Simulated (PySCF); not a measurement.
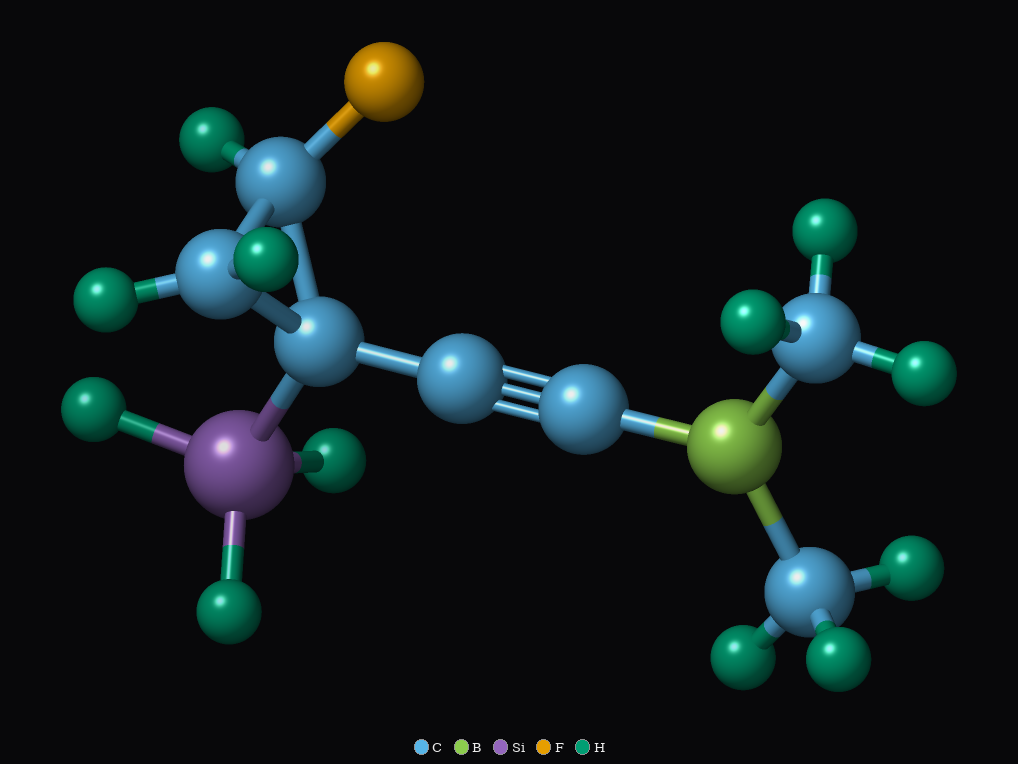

The computed structure is the end point of a GFN2-xTB optimisation. No frequency run is at hand to confirm it as a minimum. Properties computed with PBE0/pcSseg-1, gas phase (PySCF 2.14.0).

Computed properties:

The species is C7H12BFSi (`CB(C)C#C[C@@]1([SiH3])C[C@H]1F`).
- dipole moment: 2.19 D
- HOMO energy (Kohn–Sham orbital): −7.12 eV
- LUMO energy (Kohn–Sham orbital): −1.26 eV
- HOMO–LUMO gap: 5.85 eV

The geometry is semi-empirical. Around B, Si such bond lengths and angles can be off by a tenth of an ångström or more and by several degrees, and values that hang on the shape move with them.

Run time: the PBE0/pcSseg-1 NMR shielding run behind this (22 atoms in its input) took 1.7 min (wall time) on one thread of Arm Neoverse N1, with a peak memory of 1.2 GiB. The host was shared with other jobs, which can slow a run.
